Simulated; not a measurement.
# Be6Pd: from a guess to a relaxed structure, part 2 of 3

Where does this trial cell of Be6Pd go when cell and atoms are let free?

DFT PBE, scalar-relativistic, plane waves, PAW.

**3. Rough relaxation on the coarse mesh**

Input file input.yaml:

```yaml
crystal:
  lattice:
    - [3.77112741, 0.0, 0.0]
    - [0.0, 3.77112741, 0.0]
    - [0.0, 0.0, 3.77112741]
  atoms:
    - { symbol: Be, position: [0.5, 0.5, 0.207] }
    - { symbol: Be, position: [0.5, 0.5, 0.793] }
    - { symbol: Be, position: [0.207, 0.5, 0.5] }
    - { symbol: Be, position: [0.793, 0.5, 0.5] }
    - { symbol: Be, position: [0.5, 0.207, 0.5] }
    - { symbol: Be, position: [0.5, 0.793, 0.5] }
    - { symbol: Pd, position: [0.0, 0.0, 0.0] }
basis:
  ecutwfc: 420
kpoints:
  mp_grid: { grid: [4, 4, 4] }
hamiltonian:
  xc: pbe
scf:
  occupations: { method: gaussian, width: 0.1 }
  lower_state_search: "off"
output:
  forces: true
  stress: true
  eigenvalues: true
relax:
  adjacent_minimum: "off"
  f_tol: 0.04
  max_steps: 70
  cell: { stress_tol: 0.4 }
```

Launch:

```bash
$ dft run input.yaml --threads 1 --pin off --max-ram 2048MiB --backend cpu --events-out ev --progress --plain --runs-dir out
```

Output:

```text
Warning: RAYON_NUM_THREADS=1 ignored (pool sized by the plan → 1); use --threads N
Engine: dft, aarch64-unknown-linux-gnu
Pseudopotentials: kind: paw
Pseudopotential: Be, paw, valence charge 2, recommended cutoff 420 eV (normal), Be.paw
Pseudopotential: Pd, paw, valence charge 18, recommended cutoff 420 eV (normal), Pd.paw
Functional definition: PBE
  parameter kappa = 0.804
  parameter beta = 0.06672455060314922
  exchange = pbe_x(kappa = kappa, mu = beta*pi^2/3)
  correlation = pbe_c(beta = beta)
Crystal: 7 atoms, lattice volume = 53.631 Å³
Basis set: ecut = 420 eV, 1021 PW (Γ), exchange–correlation on 54×54×54 points (8 copies of the dense FFT grid, shifted against one another)
Bands: 22, of which v1, the nominal top of the filled ones, is band 15 counted from 1 (14 counted from 0)
Symmetry: 48 space group operations
Space group: Pm-3m (ITA 221), of the structure as read, at distance tolerance 3.8e-5 Å
k-points: 10 of 64
Non-local potential: Be, projectors of the file, l = 0: 2, l = 1: 2, l = 2: 1
Non-local potential: Pd, projectors of the file, l = 0: 2, l = 1: 2, l = 2: 2, l = 3: 1
PAW form: soft (Blöchl's): semilocal exchange-correlation on the pseudo side does not see the compensation charge
PAW one-centre angular grid: Be, 110 points (default); XC on 64 Gauss nodes
PAW one-centre angular grid: Pd, 590 points (default); XC on 64 Gauss nodes
Initial density: superposition of atomic densities (neutral atoms: chi_scale 0, normalization atom), corrected by the library's trained network
Initial wavefunctions: pseudopotential atomic-orbital guess
Functional: x = pbe(κ = 0.804, μ = 0.2195149727645171), c = pbe(β = 0.06672455060314922)
SCF iter   1: F=—  HF=-7505.742867 eV  |F-HF|=—  |Δ(HF+E_count)|=         —  Δρ=3.64e-2  dr2=1.00e0  ethr=1.77e-3  ⟨swp⟩=5.7  Hψ=1195  notcnv=0
preconditioner: auto → Kerker (q_TF=auto, 2.477 Å⁻¹)  [metal: Δε(μ)=0.023 eV  Ē_g=7.756 eV  σ=0.100 eV  W_gap=0.13  n_scr=18 (ndim 8)  ℏωp=23.8 eV  f_vac=0.000  D(μ)=6.69/eV (n_scr^D=92)]
SCF iter   2: F=—  HF=-7505.651793 eV  |F-HF|=—  |Δ(HF+E_count)|=   9.11e-2  Δρ=1.49e-2  dr2=1.26e-1  ethr=1.77e-3  ⟨swp⟩=1.7  Hψ=311  notcnv=0
preconditioner: auto → Resta (q_TF=auto, 2.477 Å⁻¹)  ε∞=10.3  [insulator: Δε(μ)=0.172 eV  Ē_g=7.782 eV  σ=0.100 eV  W_gap=0.73  n_scr=18 (ndim 8)  ℏωp=23.8 eV  f_vac=0.000  D(μ)=5.10/eV (n_scr^D=80)  ε∞_Penn≈10.3]
SCF iter   3: F=—  HF=-7505.637181 eV  |F-HF|=—  |Δ(HF+E_count)|=   1.46e-2  Δρ=4.01e-3  dr2=8.51e-3  ethr=4.21e-4  ⟨swp⟩=1.0  Hψ=198  notcnv=0  defer=6
SCF iter   4: F=—  HF=-7505.636125 eV  |F-HF|=—  |Δ(HF+E_count)|=   1.06e-3  Δρ=4.02e-4  dr2=6.02e-5  ethr=2.84e-5  ⟨swp⟩=1.6  Hψ=204  notcnv=0  defer=6
SCF iter   5: F=—  HF=-7505.635945 eV  |F-HF|=—  |Δ(HF+E_count)|=   1.79e-4  Δρ=9.56e-5  dr2=2.74e-6  ethr=2.01e-7  ⟨swp⟩=2.3  Hψ=332  notcnv=0  defer=6
SCF iter   6: F=-7505.635946 eV  HF=-7505.635946 eV  |F-HF|=6.37e-9  |Δ(HF+E_count)|=   3.83e-7  Δρ=7.31e-6  dr2=2.62e-8  ethr=3.33e-10  ⟨swp⟩=7.9  Hψ=1040  notcnv=0
SCF 1 converged in 6 iterations: F = -7505.635946 eV  dr2 = 2.62e-8
relax step   1: F+E_penalty+E_count = -7505.63594562 eV  Δ(F+E_penalty+E_count) = +0.000e0 eV  max|allowed force component| = 8.567e0 eV/Å  Δτ_max = 0.0000 Å  P = +117.563 GPa  Ω = 53.631 Å³  (6 SCF iters, dr2 threshold 1.00e-7 eV, accepted)
Crystal: 7 atoms, lattice volume = 61.895 Å³
Basis set: ecut = 420 eV, 1213 PW (Γ), exchange–correlation on 54×54×54 points (8 copies of the dense FFT grid, shifted against one another)
Initial density: handed on by an earlier stage of this run
Initial wavefunctions: those handed on with the density
SCF iter   1: F=—  HF=-7512.926184 eV  |F-HF|=—  |Δ(HF+E_count)|=         —  Δρ=7.66e-2  dr2=9.09e0  ethr=3.10e-3  ⟨swp⟩=5.3  Hψ=964  notcnv=0
preconditioner: auto → Resta (q_TF=auto, 2.418 Å⁻¹)  ε∞=9.2  [insulator: Δε(μ)=0.155 eV  Ē_g=7.710 eV  σ=0.100 eV  W_gap=0.58  n_scr=18 (ndim 8)  ℏωp=22.1 eV  f_vac=0.000  D(μ)=1.38/eV (n_scr^D=6)  ε∞_Penn≈9.2]
SCF iter   2: F=—  HF=-7511.349951 eV  |F-HF|=—  |Δ(HF+E_count)|=    1.58e0  Δρ=5.35e-2  dr2=1.77e0  ethr=3.10e-3  ⟨swp⟩=2.4  Hψ=492  notcnv=0  defer=21
preconditioner: auto → Kerker (q_TF=auto, 2.418 Å⁻¹)  [metal: Δε(μ)=0.057 eV  Ē_g=6.959 eV  σ=0.100 eV  W_gap=0.31  n_scr=18 (ndim 8)  ℏωp=22.1 eV  f_vac=0.000  D(μ)=5.02/eV (n_scr^D=56)]
SCF iter   3: F=—  HF=-7511.102718 eV  |F-HF|=—  |Δ(HF+E_count)|=   2.47e-1  Δρ=1.73e-2  dr2=4.68e-1  ethr=3.10e-3  ⟨swp⟩=2.3  Hψ=400  notcnv=0  defer=19
SCF iter   4: F=—  HF=-7510.986607 eV  |F-HF|=—  |Δ(HF+E_count)|=   1.16e-1  Δρ=1.51e-2  dr2=2.08e-1  ethr=1.56e-3  ⟨swp⟩=2.0  Hψ=354  notcnv=0  defer=19
SCF iter   5: F=—  HF=-7510.970734 eV  |F-HF|=—  |Δ(HF+E_count)|=   1.59e-2  Δρ=4.09e-3  dr2=3.00e-2  ethr=6.92e-4  ⟨swp⟩=1.4  Hψ=285  notcnv=0  defer=19
SCF iter   6: F=—  HF=-7510.968348 eV  |F-HF|=—  |Δ(HF+E_count)|=   2.39e-3  Δρ=3.61e-3  dr2=2.10e-2  ethr=1.00e-4  ⟨swp⟩=1.0  Hψ=221  notcnv=0  defer=19
SCF iter   7: F=—  HF=-7510.965822 eV  |F-HF|=—  |Δ(HF+E_count)|=   2.53e-3  Δρ=1.66e-3  dr2=4.00e-3  ethr=6.99e-5  ⟨swp⟩=1.0  Hψ=201  notcnv=0  defer=19
SCF iter   8: F=—  HF=-7510.965328 eV  |F-HF|=—  |Δ(HF+E_count)|=   4.95e-4  Δρ=2.06e-4  dr2=5.88e-5  ethr=1.33e-5  ⟨swp⟩=1.0  Hψ=201  notcnv=0  defer=19
SCF iter   9: F=—  HF=-7510.964567 eV  |F-HF|=—  |Δ(HF+E_count)|=   7.61e-4  Δρ=2.92e-5  dr2=7.38e-7  ethr=1.96e-7  ⟨swp⟩=2.0  Hψ=240  notcnv=0  defer=19
SCF iter  10: F=-7510.964567 eV  HF=-7510.964567 eV  |F-HF|=1.48e-7  |Δ(HF+E_count)|=   1.12e-7  Δρ=1.04e-5  dr2=1.73e-7  ethr=2.33e-9  ⟨swp⟩=10.0  Hψ=1047  notcnv=0
SCF 2 converged in 10 iterations: F = -7510.964567 eV  dr2 = 1.73e-7
relax step   2: F+E_penalty+E_count = -7510.96456674 eV  Δ(F+E_penalty+E_count) = -5.329e0 eV  max|allowed force component| = 5.283e0 eV/Å  Δτ_max = 0.0118 Å  P = +73.670 GPa  Ω = 61.895 Å³  energy of the carried Pulay correction = -2.288e-3 eV  (10 SCF iters, dr2 threshold 7.00e-7 eV, accepted)
Crystal: 7 atoms, lattice volume = 71.069 Å³
Basis set: ecut = 420 eV, 1357 PW (Γ), exchange–correlation on 54×54×54 points (8 copies of the dense FFT grid, shifted against one another)
SCF iter   1: F=—  HF=-7516.475472 eV  |F-HF|=—  |Δ(HF+E_count)|=         —  Δρ=6.46e-2  dr2=8.00e0  ethr=3.10e-3  ⟨swp⟩=5.0  Hψ=944  notcnv=0  defer=1
preconditioner: auto → Kerker (q_TF=auto, 2.363 Å⁻¹)  [metal: Δε(μ)=0.094 eV  Ē_g=6.993 eV  σ=0.100 eV  W_gap=0.47  n_scr=18 (ndim 8)  ℏωp=20.7 eV  f_vac=0.000  D(μ)=3.22/eV (n_scr^D=26)]
SCF iter   2: F=—  HF=-7515.160126 eV  |F-HF|=—  |Δ(HF+E_count)|=    1.32e0  Δρ=3.57e-2  dr2=1.12e0  ethr=3.10e-3  ⟨swp⟩=2.7  Hψ=448  notcnv=0  defer=21
SCF iter   3: F=—  HF=-7514.908879 eV  |F-HF|=—  |Δ(HF+E_count)|=   2.51e-1  Δρ=1.47e-2  dr2=3.75e-1  ethr=3.10e-3  ⟨swp⟩=1.9  Hψ=331  notcnv=0  defer=19
SCF iter   4: F=—  HF=-7514.797498 eV  |F-HF|=—  |Δ(HF+E_count)|=   1.11e-1  Δρ=6.18e-3  dr2=3.55e-2  ethr=1.25e-3  ⟨swp⟩=2.1  Hψ=356  notcnv=0  defer=19
SCF iter   5: F=—  HF=-7514.791341 eV  |F-HF|=—  |Δ(HF+E_count)|=   6.16e-3  Δρ=1.48e-3  dr2=5.18e-3  ethr=1.18e-4  ⟨swp⟩=2.5  Hψ=366  notcnv=0  defer=18
SCF iter   6: F=—  HF=-7514.790550 eV  |F-HF|=—  |Δ(HF+E_count)|=   7.91e-4  Δρ=5.28e-4  dr2=5.24e-4  ethr=1.73e-5  ⟨swp⟩=1.2  Hψ=226  notcnv=0  defer=18
SCF iter   7: F=—  HF=-7514.789345 eV  |F-HF|=—  |Δ(HF+E_count)|=   1.20e-3  Δρ=7.65e-5  dr2=7.09e-6  ethr=1.75e-6  ⟨swp⟩=2.0  Hψ=264  notcnv=0  defer=18
SCF iter   8: F=-7514.789346 eV  HF=-7514.789346 eV  |F-HF|=3.64e-8  |Δ(HF+E_count)|=   7.95e-7  Δρ=1.23e-5  dr2=1.60e-7  ethr=2.33e-9  ⟨swp⟩=9.9  Hψ=1048  notcnv=0
SCF 3 converged in 8 iterations: F = -7514.789346 eV  dr2 = 1.60e-7
relax step   3: F+E_penalty+E_count = -7514.78934586 eV  Δ(F+E_penalty+E_count) = -3.825e0 eV  max|allowed force component| = 1.140e0 eV/Å  Δτ_max = 0.0304 Å  P = +41.779 GPa  Ω = 71.069 Å³  energy of the carried Pulay correction = -4.475e-3 eV  (8 SCF iters, dr2 threshold 7.00e-7 eV, accepted)
[... from here on, the SCF cycles and remarks between the steps are left out ...]
relax step   4: F+E_penalty+E_count = -7516.73741852 eV  Δ(F+E_penalty+E_count) = -1.948e0 eV  max|allowed force component| = 4.163e-1 eV/Å  Δτ_max = 0.0022 Å  P = +22.444 GPa  Ω = 80.948 Å³  energy of the carried Pulay correction = -6.505e-3 eV  (9 SCF iters, dr2 threshold 7.00e-7 eV, accepted)
relax step   5: F+E_penalty+E_count = -7517.73753509 eV  Δ(F+E_penalty+E_count) = -1.000e0 eV  max|allowed force component| = 9.141e-2 eV/Å  Δτ_max = 0.0007 Å  P = +7.606 GPa  Ω = 91.926 Å³  energy of the carried Pulay correction = -8.447e-3 eV  (9 SCF iters, dr2 threshold 7.00e-7 eV, accepted)
relax step   6: F+E_penalty+E_count = -7517.89884080 eV  Δ(F+E_penalty+E_count) = -1.613e-1 eV  max|allowed force component| = 1.676e-2 eV/Å  Δτ_max = 0.0014 Å  P = +0.121 GPa  Ω = 98.813 Å³  energy of the carried Pulay correction = -9.529e-3 eV  (9 SCF iters, dr2 threshold 7.00e-7 eV, accepted)
relax step   7: F+E_penalty+E_count = -7518.46579906 eV  Δ(F+E_penalty+E_count) = -5.670e-1 eV  max|allowed force component| = 1.703e-2 eV/Å  Δτ_max = 0.0000 Å  P = +7.436 GPa  Ω = 98.813 Å³  stress off target by 7.44e0 GPa  SCF on the basis re-selected at this cell (its energy is not comparable with the rows above)  (7 SCF iters)
relax step   8: F+E_penalty+E_count = -7518.71776969 eV  Δ(F+E_penalty+E_count) = -2.520e-1 eV  max|allowed force component| = 2.873e-3 eV/Å  Δτ_max = 0.0022 Å  P = +3.514 GPa  Ω = 106.379 Å³  energy of the carried Pulay correction = -1.736e-3 eV  (8 SCF iters, dr2 threshold 7.00e-7 eV, accepted)
relax step   9: F+E_penalty+E_count = -7518.79231437 eV  Δ(F+E_penalty+E_count) = -7.454e-2 eV  max|allowed force component| = 1.481e-1 eV/Å  Δτ_max = 0.0087 Å  P = -1.111 GPa  Ω = 119.591 Å³  energy of the carried Pulay correction = -6.293e-3 eV  (11 SCF iters, dr2 threshold 7.00e-7 eV, accepted)
relax step  10: F+E_penalty+E_count = -7518.81075926 eV  Δ(F+E_penalty+E_count) = -1.844e-2 eV  max|allowed force component| = 3.529e-2 eV/Å  Δτ_max = 0.0064 Å  P = -0.036 GPa  Ω = 115.717 Å³  energy of the carried Pulay correction = -5.022e-3 eV  (7 SCF iters, dr2 threshold 7.00e-7 eV, accepted)
Basis set: ecut = 420 eV, 2301 PW (Γ), exchange–correlation on 72×72×72 points (8 copies of the dense FFT grid, shifted against one another)
iter 1 solved again at ethr=3.01e-5 eV; its pass at ethr=3.10e-3 eV (dr2=9.02e-3 eV) is discarded
SCF iter   1: F=—  HF=-7518.814119 eV  |F-HF|=—  |Δ(HF+E_count)|=         —  Δρ=2.28e-4  dr2=2.60e-6  ethr=3.01e-5  ⟨swp⟩=1.3  Hψ=1464  notcnv=0
eigensolver tolerance schedule: the retry pair's looser diagonalisation over-reported the residual by 3461.17 of it (diagonalisation noise at an unbounded share of the residual, at the tolerance the schedule requests for it); recorded, not acted on — ethr = c·dr2/N_el stays at c = 1.0e-1
preconditioner: auto → Resta (q_TF=auto, 2.179 Å⁻¹)  ε∞=13.4  [insulator: Δε(μ)=0.114 eV  Ē_g=4.598 eV  σ=0.100 eV  W_gap=0.57  n_scr=18 (ndim 8)  ℏωp=16.2 eV  f_vac=0.000  D(μ)=4.44/eV (n_scr^D=32)  ε∞_Penn≈13.4]
SCF iter   2: F=—  HF=-7518.814217 eV  |F-HF|=—  |Δ(HF+E_count)|=   9.78e-5  Δρ=1.16e-4  dr2=6.25e-7  ethr=8.68e-9  ⟨swp⟩=3.0  Hψ=410  notcnv=0
SCF iter   3: F=—  HF=-7518.814368 eV  |F-HF|=—  |Δ(HF+E_count)|=   1.51e-4  Δρ=9.37e-6  dr2=4.03e-8  ethr=2.08e-9  ⟨swp⟩=2.0  Hψ=334  notcnv=0
SCF iter   4: F=—  HF=-7518.814368 eV  |F-HF|=—  |Δ(HF+E_count)|=   5.02e-7  Δρ=2.49e-6  dr2=9.83e-9  ethr=1.34e-10  ⟨swp⟩=2.0  Hψ=362  notcnv=0
iter 5 did not close the SCF: its close was put off for the readings that it lacked (scf_convergence_deferred on its scf_iter line)
SCF iter   5: F=-7518.814368 eV  HF=-7518.814368 eV  |F-HF|=7.09e-11  |Δ(HF+E_count)|=   2.40e-9  Δρ=7.54e-7  dr2=9.16e-10  ethr=3.28e-11  ⟨swp⟩=2.0  Hψ=313  notcnv=0
SCF iter   6: F=-7518.814368 eV  HF=-7518.814368 eV  |F-HF|=2.73e-12  |Δ(HF+E_count)|=  5.47e-10  Δρ=3.20e-7  dr2=1.89e-10  ethr=3.05e-12  ⟨swp⟩=3.0  Hψ=767  notcnv=0
SCF 11 converged in 6 iterations: F = -7518.814368 eV  dr2 = 1.89e-10
relax step  11: F+E_penalty+E_count = -7518.81436808 eV  Δ(F+E_penalty+E_count) = -3.609e-3 eV  max|allowed force component| = 3.514e-2 eV/Å  Δτ_max = 0.0000 Å  P = -0.027 GPa  Ω = 115.717 Å³  stress off target by 2.71e-2 GPa  SCF on the basis re-selected at this cell (its energy is not comparable with the rows above)  (6 SCF iters)
basis re-selected at this cell: Δ(F+E_penalty+E_count) = -3.609e-3 eV, ΔP = +0.008 GPa vs the last step (what re-selecting the basis moved, of the pressure what is left beyond the Pulay correction that the steps carried, after the strain that the cell walked since its last selection, with what the two solves' SCF thresholds leave and, on support functions, any second-order correction that the steps lacked; it is no measure of the basis error at this ecutwfc). The dense FFT grid was sized anew with the basis: this SCF ran on 36×36×36 points, the steps before it on 32×32×32, so part of this shift can come from that change (see relax.cell in the input reference). This SCF's stress stands 2.71e-2 GPa from its target on what of the cell is left free (relax.cell.stress_tol is 4.00e-1 GPa) and its largest allowed force component is 3.51e-2 eV/Å (relax.f_tol is 4.00e-2 eV/Å): within both
SCF converged after 6 iterations
Free energy (F): -7518.814368 eV
Harris-Foulkes:  -7518.814368 eV  (|F-HF|=2.73e-12)
Internal energy: -7518.792193 eV  (E = F + TS)
E sigma→0 (E₀):  -7518.803281 eV
Entropy (-TS):   -0.022175 eV (-3.168 meV/atom)
Fermi energy:    3.622919 eV
--- Per-component energies (eV) ---
  E_band       = -400.325893
  E_kinetic    = 617.081700
  E_local      = -3608.988328  (includes V_loc(G=0)·N_el)
  E_nonlocal   = 255.715517
  E_hartree    = 1497.452725
  E_xc         = -272.873265
  E_vxc        = -317.000576  (∫ρ·V_xc dr)
  E_paw        = -4110.940109  (= ΣΔE_a)
  E_vpaw       = -342.040660  (= ΣTr[D̂ρ^β])
  E_aug_tail   = 0.000200  (compensation charges beyond the density's cutoff)
  E_ewald      = -1896.240634
  E_smearing   = -0.022175  (= −TS)
  E_closure    = -0.000000  (closes the sum)
  Σ components = -7518.814368   (vs F -7518.814368, Δ=0.00e0)
--- Forces (eV/Å), atoms counted from 1 ---
  atom   1  Be     0.00000000    -0.00000000     0.03513701
  atom   2  Be    -0.00000000     0.00000000    -0.03513701
  atom   3  Be     0.03513701    -0.00000000     0.00000000
  atom   4  Be    -0.03513701     0.00000000    -0.00000000
  atom   5  Be    -0.00000000     0.03513701    -0.00000000
  atom   6  Be     0.00000000    -0.03513701     0.00000000
  atom   7  Pd    -0.00000000     0.00000000     0.00000000
  max |Σ_I F_I| component: 3.47e-17 eV/Å
--- Stress (GPa, compression-positive) ---
       -0.027148      -0.000000       0.000000
       -0.000000      -0.027148      -0.000000
        0.000000      -0.000000      -0.027148
  P = ⅓ Tr σ = -0.0271 GPa (-0.271 kbar)
--- Band table (eV; the first three rows and the last of 10) ---
  k-point 0: bands = ["-79.2385", "-45.0111", "-45.0111", "-45.0111", "-4.3380", "0.2921", "1.0608", "1.0608", "1.0608", "1.6859", "1.6859", "2.5251", "2.5251", "2.5251", "3.2080", "3.2080", "6.0358", "6.0358", "6.0358", "6.7833", "7.6740", "7.6740"]
  k-point 1: bands = ["-79.2385", "-45.0112", "-45.0111", "-45.0111", "-4.1975", "-0.5819", "0.9727", "1.1716", "1.1716", "1.8862", "2.5083", "2.5533", "2.6521", "2.6521", "2.9693", "3.7383", "4.8021", "4.8021", "6.0020", "6.3498", "7.2949", "8.6281"]
  k-point 2: bands = ["-79.2385", "-45.0112", "-45.0111", "-45.0111", "-4.0265", "-1.2035", "1.0822", "1.2839", "1.2839", "2.3681", "2.4442", "2.5821", "2.6590", "3.0258", "3.0258", "3.7520", "3.7520", "4.5284", "5.9672", "6.0484", "7.0146", "9.3037"]
  k-point 9: bands = ["-79.2385", "-45.0112", "-45.0112", "-45.0112", "-3.6217", "-0.1801", "-0.1801", "-0.1801", "2.0530", "2.0530", "2.0530", "2.7117", "2.7117", "2.9680", "2.9680", "2.9680", "4.8241", "5.0110", "5.0110", "5.0110", "10.1038", "11.3799"]
--- Relaxed structure (9 steps of the walk, 9 accepted, 2 SCFs on fresh bases) ---
  F+E_penalty+E_count = -7518.81436808 eV   max|allowed force component| = 3.514e-2 eV/Å   (the final SCF, on the basis selected at the relaxed cell)
  cell:  # Å, volume = 115.7174 Å³
    - [4.873035757444827, -7.687670361345716e-33, -2.4395112628904983e-33]
    - [-4.798775444764862e-33, 4.873035757444827, 2.5679065925163143e-34]
    - [-6.5481618109166e-33, 2.5679065925163143e-34, 4.873035757444827]
  atoms:
    - { symbol: Be, position: [0.5, 0.5, 0.19693688889678154] }
    - { symbol: Be, position: [0.5, 0.5, 0.8030631111032185] }
    - { symbol: Be, position: [0.19693688889678154, 0.5, 0.5] }
    - { symbol: Be, position: [0.8030631111032185, 0.5, 0.5] }
    - { symbol: Be, position: [0.5, 0.19693688889678154, 0.5] }
    - { symbol: Be, position: [0.5, 0.8030631111032185, 0.5] }
    - { symbol: Pd, position: [-1.2937536300808144e-18, -3.614295855463882e-19, 1.3553609457989498e-19] }
```

Wall time 16 s (1 thread of Arm Neoverse V2, shared host); peak memory 0.35 GiB.

The steps of the relaxation:

```
step  E - E(step 1) (eV/cell)  largest force component (eV/Å)  pressure (GPa)  volume (Å³)
   1                   0.0000                          8.5666          117.56        53.63
   2                  -5.3286                          5.2827           73.67        61.89
   3                  -9.1534                          1.1398           41.78        71.07
   4                 -11.1015                          0.4163           22.44        80.95
   5                 -12.1016                          0.0914            7.61        91.93
   6                 -12.2629                          0.0168            0.12        98.81
   7                 -12.8299                          0.0170            7.44        98.81
   8                 -13.0818                          0.0029            3.51       106.38
   9                 -13.1564                          0.1481           -1.11       119.59
  10                 -13.1748                          0.0353           -0.04       115.72
  11                 -13.1784                          0.0351           -0.03       115.72
```

Step 1 is the start. Steps 7, 11 each repeat the geometry before them on a plane-wave basis chosen anew, so the energy can jump there without any move.

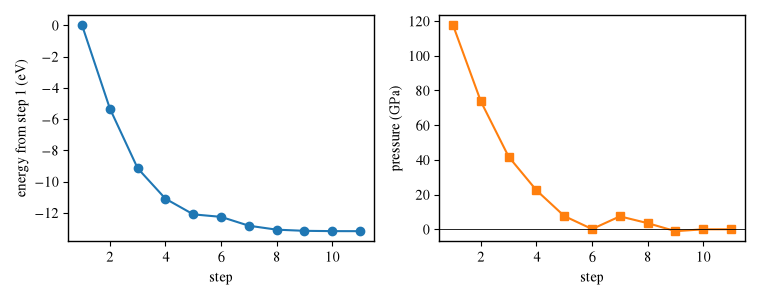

Energy and pressure along the relaxation.

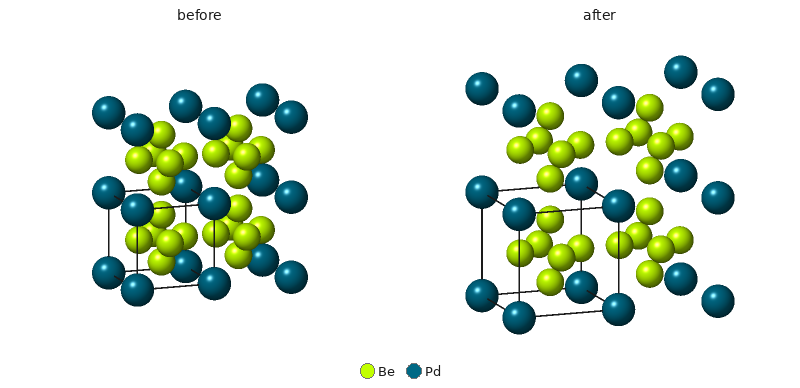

The structure before (left) and after (right) the relaxation, drawn at the same scale.

|  | before | after | change |
| --- | --- | --- | --- |
| a (Å) | 3.771 | 4.873 | +29.2 % |
| b (Å) | 3.771 | 4.873 | +29.2 % |
| c (Å) | 3.771 | 4.873 | +29.2 % |
| volume (Å³/atom) | 7.66 | 16.53 | +115.8 % |
| shortest distance (Å) | 1.561 | 1.919 | +22.9 % |
| space group (0.01 Å) | Pm-3m | Pm-3m | same |

The run keeps the 48 symmetry operations of the start, so it could not have lowered the symmetry.

**4. Spin check on a coarse mesh**

Input file input.yaml:

```yaml
crystal:
  lattice:
    - [4.8730357574, 0.0, 0.0]
    - [0.0, 4.8730357574, 0.0]
    - [0.0, 0.0, 4.8730357574]
  atoms:
    - { symbol: Be, position: [0.5, 0.5, 0.1969368889] }
    - { symbol: Be, position: [0.5, 0.5, 0.8030631111] }
    - { symbol: Be, position: [0.1969368889, 0.5, 0.5] }
    - { symbol: Be, position: [0.8030631111, 0.5, 0.5] }
    - { symbol: Be, position: [0.5, 0.1969368889, 0.5] }
    - { symbol: Be, position: [0.5, 0.8030631111, 0.5] }
    - { symbol: Pd, position: [0.0, 0.0, 0.0], spin: 1.0 }
basis:
  ecutwfc: 420
kpoints:
  mp_grid: { grid: [4, 4, 4] }
hamiltonian:
  xc: pbe
scf:
  occupations: { method: gaussian, width: 0.1 }
  lower_state_search: "off"
output:
  forces: true
  stress: true
  eigenvalues: true
  populations: true
magnetization:
  spin_polarized: true
```

Launch:

```bash
$ dft run input.yaml --threads 1 --pin off --max-ram 2048MiB --backend cpu --events-out ev --progress --plain --runs-dir out
```

Output, shortened:

```text
[...]
SCF converged after 18 iterations
Magnetization: 0.0000 μB (15.0000 up, 15.0000 down)
Absolute magnetization: 0.0000 μB (∫|ρ↑−ρ↓|, with the PAW one-centre terms)
Spin contamination: 0.0000 ħ² per cell (⟨S²⟩ above its minimum at these occupations)
[...]
Free energy (F): -7518.814368 eV
[...]
E sigma→0 (E₀):  -7518.803281 eV
Entropy (-TS):   -0.022174 eV (-3.168 meV/atom)
Fermi energy:    3.622914 eV
[...]
  P = ⅓ Tr σ = -0.0271 GPa (-0.271 kbar)
--- Band table (eV; the first three rows and the last of 20) ---
[... band rows left out ...]
[...]
--- Löwdin populations: 7 sites ---
  site symbol       q [e]    m [muB]
     0     Be      1.3939     0.0000
     1     Be      1.3939     0.0000
     2     Be      1.3939     0.0000
     3     Be      1.3939     0.0000
     4     Be      1.3939     0.0000
     5     Be      1.3939     0.0000
     6     Pd     17.5129     0.0000
  spilling = 0.137458 (of n_electrons = 30.000000)
```

Run time: 8 s. Hardware: 1 thread of Arm Neoverse V2, shared host; peak memory 0.36 GiB.

By site:

```tsv
atom	Löwdin electrons
Be1	1.39
Be2	1.39
Be3	1.39
Be4	1.39
Be5	1.39
Be6	1.39
Pd7	17.51
```

The Löwdin counts miss 4.12 of the 30 electrons, which the atomic orbitals do not span, so they are no charges.

The same cell is solved with trial moments on Pd. The largest site moment that stays is 0.00 μB and the cell's total 0.00 μB. The workflow keeps spin only above 0.25 μB on a site, so the next run goes without spin.

[end of part 2 of 3]
